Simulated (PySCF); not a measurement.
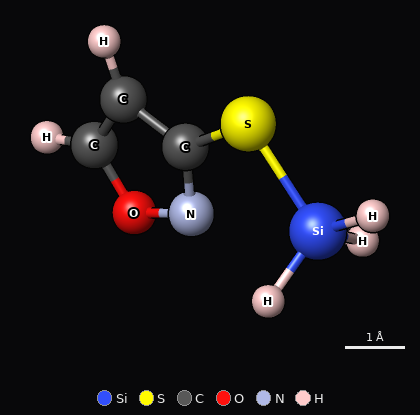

Fig. 1: The input geometry (ball-and-stick view, seen at a tilt).

**Run report: C₃H₅NOSSi, core-level calculation**

- system: C₃H₅NOSSi, SMILES [SiH3]Sc1ccon1
- method: delta-SCF UKS HF, pcX-2 on the ionised atom, pcseg-1 elsewhere, spin-free X2C (PySCF 2.14.0)

The run did not end well.

### The program's output
```
ground state, core basis on atom 0 (Si), 173 functions
  cycle   1  E = -933.72203801  |g| = 6.08e-01
  cycle   2  E = -933.82011619  |g| = 2.86e-01
  cycle   3  E = -933.83935830  |g| = 8.99e-02
  cycle   4  E = -933.84182380  |g| = 3.45e-02
  cycle   5  E = -933.84218337  |g| = 7.91e-03
  cycle   6  E = -933.84222164  |g| = 2.89e-03
  cycle   7  E = -933.84222841  |g| = 1.14e-03
  cycle   8  E = -933.84222961  |g| = 5.44e-04
  cycle   9  E = -933.84222981  |g| = 2.05e-04
  E(ground) = -933.84222981 Eh
hole in Si 1s of atom 0
  cycle   1  E = -864.87162491  |g| = 4.32e+00
[... 344 cycles left out ...]
  cycle   4  E = -918.88914258  |g| = 5.12e-02
  cycle   5  E = -918.89085376  |g| = 2.54e-02
  cycle   6  E = -918.89163863  |g| = 1.33e-02
  cycle   7  E = -918.89198967  |g| = 7.41e-03
  cycle   8  E = -918.89211929  |g| = 4.70e-03
  cycle   9  E = -918.89219280  |g| = 2.38e-03
  cycle  10  E = -918.89221570  |g| = 1.04e-03
  cycle  11  E = -918.89221978  |g| = 6.72e-04
  cycle  12  E = -918.89222159  |g| = 5.31e-04
  cycle  13  E = -918.89222342  |g| = 3.71e-04
  E(ion) = -918.89222342 Eh   <S^2> = 0.8031   hole on atom = 1.000   binding energy = 405.511 eV
```

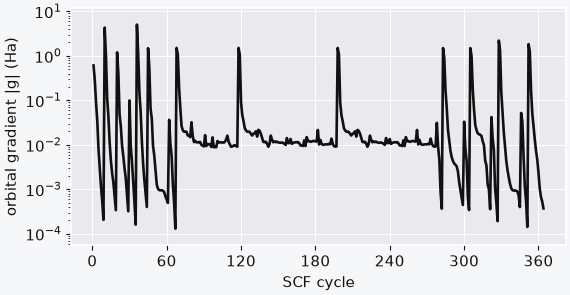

Fig. 2: Convergence of the self-consistent field: orbital gradient |g| against the SCF cycle. All cycles printed in the log are drawn one after another.

This output came from the following input.

### Input file
```
{"job": {"kind": "xps", "xc": "HF"}, "charge": 0, "multiplicity": 1}
Si    -2.514867     0.094908     0.058954
S     -1.021605     0.302022     1.621972
C      0.408431     0.050478     0.645594
C      1.766264     0.069624     1.082591
C      2.449057    -0.178707    -0.066604
O      1.606227    -0.331748    -1.086957
N      0.325432    -0.187576    -0.641478
H     -2.361223     1.143370    -0.984478
H     -3.775318     0.313144     0.827077
H     -2.501112    -1.272075    -0.526616
H      2.150852     0.241610     2.083386
H      3.507622    -0.273154    -0.301614
```

The first line tells a small driver script what to run in PySCF; the rest is the geometry in Å.

Command:
```bash
OMP_NUM_THREADS=1 python <driver script> task.json out
```

### Outcome

```json
{"quantity": "outcome", "value": "not converged"}
{"quantity": "hardware", "value": "1 CPU thread, shared host"}
{"quantity": "wall time", "value": "2.5 min"}
{"quantity": "peak memory", "value": "0.66 GiB"}
```

The run did not converge. At least one of its steps failed, so the values that rest on that step are not results. The core-hole state is spin-contaminated. Checks after the run noted: C1s on atom 2: valence filled by overlap, may be an excited ion; C1s on atom 2: not converged or hole moved.

Hardware used: one thread of Arm Neoverse V1. The machine was shared with other jobs.
